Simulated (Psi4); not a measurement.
**Run report: O2, single-point calculation**

The run: single-point calculation of O2, multiplicity 3. Method and program: CASSCF/ANO0, ROHF (Psi4 1.11).

The geometry comes from this level: GFN2-xTB.

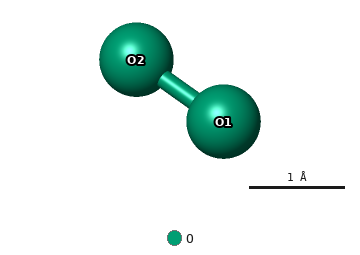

Figure 1. The input geometry (ball-and-stick view, seen at an oblique angle; atoms are numbered from 1 in the order of the input). Bond lengths as drawn: O–O 1.21 Å.

### Input (calc.in)
```
memory 1600 mb

molecule geom {
  0 3
  O
  O 1 1.210082
  symmetry c1
}

set {
  basis           ANO0
  reference       rohf
  scf_type        pk
  restricted_docc [3]
  mcscf_type      df
  mcscf_algorithm ts
  mcscf_maxiter   40
  active          [9]
  nat_orbs        true
  freeze_core     true
}

E, wfn = energy("casscf", return_wfn=True)
print_variables()
```

Run on 1 thread of Intel Xeon (Granite Rapids), 12 GiB of memory available, shared host.

Launch command:
```bash
psi4 -i calc.in -o calc.out -n 1
```

### Output
```
Psi4 1.11 release

   => Loading Basis Set <=

    Name: ANO0
    Role: ORBITAL
    Keyword: BASIS

         ---------------------------------------------------------
                                   SCF
                             ROHF Reference
                        1 Threads,   1525 MiB Core
         ---------------------------------------------------------

  ==> Geometry <==

    Molecular point group: c1
    Full point group: D_inf_h

    Geometry (in Angstrom), charge = 0, multiplicity = 3:

       Center              X                  Y                   Z               Mass
    ------------   -----------------  -----------------  -----------------  -----------------
         O            0.000000000000     0.000000000000    -0.605041000000    15.994914619570
         O            0.000000000000     0.000000000000     0.605041000000    15.994914619570

  Running in c1 symmetry.

  Rotational constants: A = ************  B =      1.43951  C =      1.43951 [cm^-1]
  Rotational constants: A = ************  B =  43155.45175  C =  43155.45175 [MHz]
  Nuclear repulsion =   27.987641732444576

  Charge       = 0
  Multiplicity = 3
  Electrons    = 16
  Nalpha       = 9
  Nbeta        = 7

  ==> Algorithm <==

  SCF Algorithm Type is PK.
  DIIS enabled.
  MOM disabled.
  Fractional occupation disabled.
  Guess Type is SAD.
  Energy threshold   = 1.00e-08
  Density threshold  = 1.00e-08
  Integral threshold = 1.00e-12

  ==> Primary Basis <==

  Basis Set: ANO0
    Blend: ANO0
    Number of shells: 12
    Number of basis functions: 28
    Number of Cartesian functions: 30
    Spherical Harmonics?: true
    Max angular momentum: 2

  ==> Integral Setup <==

  Using in-core PK algorithm.
   Calculation information:
      Number of atoms:                   2
      Number of AO shells:              12
      Number of primitives:            122
      Number of atomic orbitals:        30
      Number of basis functions:        28

      Integral cutoff                 1.00e-12
      Number of threads:                 1

  Performing in-core PK
  Using 165242 doubles for integral storage.
  We computed 3081 shell quartets total.
  Whereas there are 3081 unique shell quartets.

  ==> DiskJK: Disk-Based J/K Matrices <==

    J tasked:                  Yes
    K tasked:                  Yes
    wK tasked:                  No
    Memory [MiB]:             1144
    Schwarz Cutoff:          1E-12

  Minimum eigenvalue in the overlap matrix is 2.0024278646E-02.
  Reciprocal condition number of the overlap matrix is 1.0113394632E-02.
    Using symmetric orthogonalization.

  ==> Pre-Iterations <==

  SCF Guess: Superposition of Atomic Densities via on-the-fly atomic UHF (no occupation information).

   -------------------------
    Irrep   Nso     Nmo
   -------------------------
     A         28      28
   -------------------------
    Total      28      28
   -------------------------

  ==> Iterations <==

                        Total Energy        Delta E     RMS |[F,P]|

   @ROHF iter SAD:  -148.89258272049440   -1.48893e+02   0.00000e+00
   @ROHF iter   1:  -149.62696885277992   -7.34386e-01   6.25876e-03 DIIS
   @ROHF iter   2:  -149.64508287006419   -1.81140e-02   1.81240e-03 DIIS
   @ROHF iter   3:  -149.64655666219829   -1.47379e-03   2.98965e-04 DIIS
   @ROHF iter   4:  -149.64661533777306   -5.86756e-05   6.86508e-05 DIIS
   @ROHF iter   5:  -149.64662005730807   -4.71954e-06   8.29779e-06 DIIS
   @ROHF iter   6:  -149.64662013017258   -7.28645e-08   7.47874e-07 DIIS
   @ROHF iter   7:  -149.64662013064887   -4.76291e-10   7.82450e-08 DIIS
   @ROHF iter   8:  -149.64662013065470   -5.82645e-12   5.20980e-09 DIIS
  Energy and wave function converged.

  ==> Post-Iterations <==

    Orbital Energies [Eh]
    ---------------------

    Doubly Occupied:

       1A    -20.729363     2A    -20.728394     3A     -1.656212
       4A     -1.106978     5A     -0.741281     6A     -0.709353
       7A     -0.709353

    Singly Occupied:

       8A     -0.218741     9A     -0.218741

    Virtual:

      10A      0.450118    11A      1.005614    12A      1.031102
      13A      1.031102    14A      1.138404    15A      1.237550
      16A      1.324566    17A      1.324566    18A      1.925496
      19A      1.925496    20A      1.944360    21A      1.944360
      22A      2.343319    23A      2.534880    24A      2.534880
      25A      3.079972    26A      3.526237    27A      3.526237
      28A      4.461251

    Final Occupation by Irrep:
              A
    DOCC [     7 ]
    SOCC [     2 ]
    NA   [     9 ]
    NB   [     7 ]

  @ROHF Final Energy:  -149.64662013065470

   => Energetics <=

    Nuclear Repulsion Energy =             27.9876417324445761
    One-Electron Energy =                -261.4255025431326089
    Two-Electron Energy =                  83.7912406800333258
    Total Energy =                       -149.6466201306546964

Computation Completed

Properties will be evaluated at   0.000000,   0.000000,   0.000000 [a0]

Properties computed using the SCF density matrix

 Multipole Moments:

 ------------------------------------------------------------------------------------
     Multipole            Electronic (a.u.)      Nuclear  (a.u.)        Total (a.u.)
 ------------------------------------------------------------------------------------

 L = 1.  Multiply by 2.5417464519 to convert [e a0] to [Debye]
 Dipole X            :         -0.0000000            0.0000000           -0.0000000
 Dipole Y            :         -0.0000000            0.0000000           -0.0000000
 Dipole Z            :          0.0000000            0.0000000            0.0000000
 Magnitude           :                                                    0.0000000

 ------------------------------------------------------------------------------------

	total time  =          3 seconds =       0.05 minutes
  Constructing Basis Sets for MCSCF...

   => Loading Basis Set <=

    Name: (ANO0 AUX)
    Role: JKFIT
    Keyword: DF_BASIS_SCF

         ---------------------------------------------------------
                Multi-Configurational Self-Consistent Field
                            (a 'D E T C I' module)

         ---------------------------------------------------------

Warning: iopen=0,opentype!=closed. Making iopen=1

   ==> Parameters <==

    EX LEVEL       =       10      H0 BLOCKSIZE  =     1000
    VAL EX LEVEL   =        0      H0 GUESS SIZE =     1000
    H0COUPLINGSIZE =        0      H0 COUPLING   =       NO
    MAXITER        =       12      NUM PRINT     =       20
    NUM ROOTS      =        1      ICORE         =        1
    PRINT LVL      =        1      FCI           =      YES
    R CONV         = 1.00e-07      MIXED         =      YES
    E CONV         = 1.00e-06      MIXED4        =      YES
    R4S            =       NO      REPL OTF      =       NO
    DIAG METHOD    =      SEM      FOLLOW ROOT   =        0
    PRECONDITIONER = DAVIDSON      UPDATE        = DAVIDSON
    S              =   1.0000      Ms0           =       NO
    GUESS VECTOR   =  H0BLOCK      OPENTYPE      = HIGHSPIN
    COLLAPSE SIZE  =        1      HD AVG        = EVANGELISTI
    MAX NUM VECS   =       13      REF SYM       =     AUTO
    IOPEN        =      YES

    EX ALLOW       =  1  1  1  1  1  1  1  1  1  1
    STATE AVERAGE  =  0(1.00)

   ==> CI Orbital and Space information <==

   ------------------------------------
               Space    Total     A
   ------------------------------------
                 Nso       28    28
                 Nmo       28    28
               Ndocc        7     7
               Nsocc        2     2
   ------------------------------------
               MCSCF Spaces
   ------------------------------------
         Frozen DOCC        0     0
     Restricted DOCC        3     3
              Active        9     9
     Restricted UOCC       16    16
         Frozen UOCC        0     0
   ------------------------------------

   ==> Setting up CI strings <==

    There are 84 alpha and 126 beta strings
    The CI space requires 10584 (1.06E+04) determinants and 1 blocks

   ==> Setting up DF-MCSCF integrals <==

  Using in-core PK algorithm.
   Calculation information:
      Number of atoms:                   2
      Number of AO shells:              12
      Number of primitives:            122
      Number of atomic orbitals:        30
      Number of basis functions:        28

      Integral cutoff                 1.00e-12
      Number of threads:                 1

  Performing in-core PK
  Using 165242 doubles for integral storage.
  We computed 3081 shell quartets total.
  Whereas there are 3081 unique shell quartets.

  ==> DiskJK: Disk-Based J/K Matrices <==

    J tasked:                  Yes
    K tasked:                  Yes
    wK tasked:                  No
    Memory [MiB]:             1220
    Schwarz Cutoff:          1E-12

  DFHelper Memory: AOs need 0.001 GiB; user supplied 1.192 GiB.
  SCF_SUBTYPE=INCORE selected. In-core MEM_DF algorithm will be used.
  Using in-core AOs.

   ==> Starting DF-MCSCF iterations <==

           Iter         Total Energy       Delta E   Orb RMS    CI RMS  NCI NORB
   @DF-MCSCF  1:   -149.756981009113   -1.1036e-01  9.70e-03  5.38e-07   10    1  Initial CI
   @DF-MCSCF  2:   -149.774681969283   -1.7701e-02  2.81e-03  4.39e-06    8    1  TS
   @DF-MCSCF  3:   -149.777587659362   -2.9057e-03  1.54e-03  1.59e-06    8    1  TS
   @DF-MCSCF  4:   -149.778312335998   -7.2468e-04  7.97e-04  8.58e-07    8    1  TS, DIIS
   @DF-MCSCF  5:   -149.778618347235   -3.0601e-04  5.49e-04  2.46e-07    8    1  TS, DIIS
   @DF-MCSCF  6:   -149.778987600946   -3.6925e-04  8.06e-04  1.66e-07    9    1  TS, DIIS
   @DF-MCSCF  7:   -149.779444209374   -4.5661e-04  5.28e-04  7.49e-07    8    1  TS, DIIS
   @DF-MCSCF  8:   -149.779576215215   -1.3201e-04  2.07e-04  5.08e-07    8    1  TS, DIIS
   @DF-MCSCF  9:   -149.779564632993    1.1582e-05  2.75e-04  1.80e-07    8    1  TS, DIIS
   @DF-MCSCF 10:   -149.779594267237   -2.9634e-05  1.34e-04  1.65e-07    8    1  TS, DIIS
   @DF-MCSCF 11:   -149.779607519628   -1.3252e-05  6.34e-05  3.71e-08    9    1  TS, DIIS
   @DF-MCSCF 12:   -149.779615124860   -7.6052e-06  3.59e-05  4.01e-08    9    1  TS, DIIS
   @DF-MCSCF 13:   -149.779618358549   -3.2337e-06  3.42e-05  1.70e-08    9    1  TS, DIIS
   @DF-MCSCF 14:   -149.779619071889   -7.1334e-07  3.34e-05  2.74e-08    7    1  TS, DIIS
   @DF-MCSCF 15:   -149.779625830929   -6.7590e-06  3.10e-05  2.14e-08    9    1  TS, DIIS
   @DF-MCSCF 16:   -149.779652349555   -2.6519e-05  1.83e-05  8.70e-09   11    1  TS, DIIS
   @DF-MCSCF 17:   -149.779656231320   -3.8818e-06  1.81e-05  1.45e-08   10    1  TS, DIIS
   @DF-MCSCF 18:   -149.779650422909    5.8084e-06  1.71e-05  1.61e-08   10    1  TS, DIIS
   @DF-MCSCF 19:   -149.779654889610   -4.4667e-06  1.23e-05  1.35e-08   10    1  TS, DIIS
   @DF-MCSCF 20:   -149.779656043009   -1.1534e-06  1.79e-05  7.68e-09   10    1  TS, DIIS
   @DF-MCSCF 21:   -149.779658129511   -2.0865e-06  9.32e-06  1.32e-08   10    1  TS, DIIS
   @DF-MCSCF 22:   -149.779658175413   -4.5902e-08  3.68e-06  8.91e-09    9    1  TS, DIIS

          @DF-MCSCF has converged!

   @DF-MCSCF Final Energy: -149.779658175413005

   Computing CI Natural Orbitals

   ==> Starting CI iterations <==

    H0 Block Eigenvalue = -149.77141839

    Simultaneous Expansion Method (Block Davidson Method)
    Using 1 initial trial vectors

     Iter   Root       Total Energy       Delta E      C RMS

   @CI  0:     0   -149.771418394543   -3.3006E+01   1.7515E-01
   @CI  1:     0   -149.779348557157   -7.9302E-03   3.6150E-02
   @CI  2:     0   -149.779613218903   -2.6466E-04   1.1785E-02
   @CI  3:     0   -149.779652883871   -3.9665E-05   4.0808E-03
   @CI  4:     0   -149.779657673603   -4.7897E-06   1.1193E-03
   @CI  5:     0   -149.779658120506   -4.4690E-07   3.9366E-04
   @CI  6:     0   -149.779658170421   -4.9915E-08   1.2079E-04 c

   ==> Energetics <==

    SCF energy =         -149.646620130654696
    Total MCSCF energy = -149.779658175413005

   ==> MCSCF root 0 information <==

    MCSCF Root 0 energy =  -149.779658170420504

   Active Space Natural occupation numbers:

         A   1.994176         A   1.965035         A   1.960079
         A   1.958944         A   1.034159         A   1.027636
         A   0.045675         A   0.011956         A   0.002339

   The 20 most important determinants:

    *   1    0.967058  (    0,    0)  4AX 5AX 6AX 7AX 8AA 9AA
    *   2   -0.139531  (    0,   12)  4AX 5AA 6AA 7AX 8AX 9AX
    *   3   -0.082649  (    3,   15)  4AX 5AX 6AX 8AA 9AA 10AX
    *   4    0.081156  (    3,    3)  4AX 5AA 6AX 7AB 8AX 9AA 10AA
    *   5   -0.076953  (    3,    6)  4AX 5AX 6AA 7AB 8AA 9AX 10AA
    *   6   -0.066620  (    0,   20)  4AX 5AA 6AX 7AA 8AX 9AA 10AB
    *   7    0.063162  (    0,   25)  4AX 5AX 6AA 7AA 8AA 9AX 10AB
    *   8   -0.052835  (    7,    6)  4AX 5AX 6AA 7AX 8AA 9AB 11AA
    *   9    0.037337  (    7,    3)  4AX 5AA 6AX 7AX 8AX 11AA
    *  10   -0.031723  (    7,   15)  4AX 5AX 6AX 7AA 8AA 10AB 11AA
    *  11    0.030700  (    3,   31)  4AX 5AA 6AA 8AX 9AX 10AX
    *  12    0.030439  (   10,    0)  4AX 5AX 6AB 7AX 8AA 9AA 11AA
    *  13   -0.030415  (    0,   36)  4AX 5AX 6AA 7AX 8AA 9AA 11AB
    *  14    0.028889  (   14,    0)  4AX 5AX 6AX 7AB 8AA 10AA 11AA
    *  15   -0.028537  (   10,   36)  4AX 5AX 7AX 8AA 9AA 11AX
    *  16    0.025101  (    1,    8)  4AA 5AX 6AX 7AX 8AA 9AB 10AA
    *  17   -0.024778  (    6,    0)  4AB 5AX 6AX 7AX 8AA 9AA 10AA
    *  18   -0.022814  (    6,   18)  5AX 6AX 7AX 8AA 9AA 10AX
    *  19    0.022644  (    0,   18)  4AA 5AX 6AX 7AX 8AA 9AA 10AB
    *  20   -0.022320  (    2,    4)  4AA 5AX 6AX 7AX 8AB 9AA 10AA

Properties will be evaluated at   0.000000,   0.000000,   0.000000 [a0]

Properties computed using the CASSCF density matrix

 Multipole Moments:

 ------------------------------------------------------------------------------------
     Multipole            Electronic (a.u.)      Nuclear  (a.u.)        Total (a.u.)
 ------------------------------------------------------------------------------------

 L = 1.  Multiply by 2.5417464519 to convert [e a0] to [Debye]
 Dipole X            :          0.0000000            0.0000000            0.0000000
 Dipole Y            :          0.0000000            0.0000000            0.0000000
 Dipole Z            :          0.0000000            0.0000000            0.0000000
 Magnitude           :                                                    0.0000000

 ------------------------------------------------------------------------------------

  Variable Map:
  ----------------------------------------------------------------------------
  "CI CORRELATION ENERGY"        =>      -0.133038039766
  "CI ROOT 0 CORRELATION ENERGY" =>      -0.133038039766
  "CI ROOT 0 TOTAL ENERGY"       =>    -149.779658170421
  "CI TOTAL ENERGY"              =>    -149.779658170421
  "CURRENT CORRELATION ENERGY"   =>      -0.133038039766
  "CURRENT ENERGY"               =>    -149.779658170421
  "CURRENT REFERENCE ENERGY"     =>    -149.646620130655
  "DD SOLVATION ENERGY"          =>       0.000000000000
  "DETCI AVG DVEC NORM"          =>       0.000120789519
  "FCI CORRELATION ENERGY"       =>      -0.133038039766
  "FCI TOTAL ENERGY"             =>    -149.779658170421
  "HF KINETIC ENERGY"            =>     149.611276424472
  "HF POTENTIAL ENERGY"          =>    -299.257896555127
  "HF TOTAL ENERGY"              =>    -149.646620130655
  "HF VIRIAL RATIO"              =>       2.000236236914
  "MCSCF TOTAL ENERGY"           =>    -149.779658170421
  "NUCLEAR REPULSION ENERGY"     =>      27.987641732445
  "ONE-ELECTRON ENERGY"          =>    -261.425502543133
  "PCM POLARIZATION ENERGY"      =>       0.000000000000
  "PE ENERGY"                    =>       0.000000000000
  "SCF ITERATION ENERGY"         =>    -149.646620130655
  "SCF ITERATIONS"               =>       8.000000000000
  "SCF TOTAL ENERGY"             =>    -149.646620130655
  "TWO-ELECTRON ENERGY"          =>      83.791240680033

  Array Variable Map:
  ----------------------------------------------------------------------------
  "CASSCF DIPOLE"                =>       0.000000000000 ... 0.000000048148 1 by 3
  "CURRENT DIPOLE"               =>      -0.000000000000 ... 0.000000000001 1 by 3
  "SCF DIPOLE"                   =>      -0.000000000000 ... 0.000000000001 1 by 3
  "SCF TOTAL ENERGIES"           =>    -148.892582720494 ... -149.646620130655 1 by 9

    Psi4 run time: 0:00:17.27
```

### Summary

```json
{"quantity": "outcome", "value": "converged"}
{"quantity": "total energy", "value": "−149.779658 hartree"}
{"quantity": "SCF energy", "value": "−149.646620 hartree"}
{"quantity": "CASSCF energy", "value": "−149.779658 hartree"}
{"quantity": "correlation energy", "value": "−0.133038 hartree"}
{"quantity": "basis functions", "value": "28"}
{"quantity": "wall time", "value": "18 s"}
{"quantity": "peak memory", "value": "0.41 GiB"}
```

### Notes

Settings chosen away from the usual ones: freeze_core set to true. The record of the run, not the program, notes: active space taken by orbital order; may be a local solution.
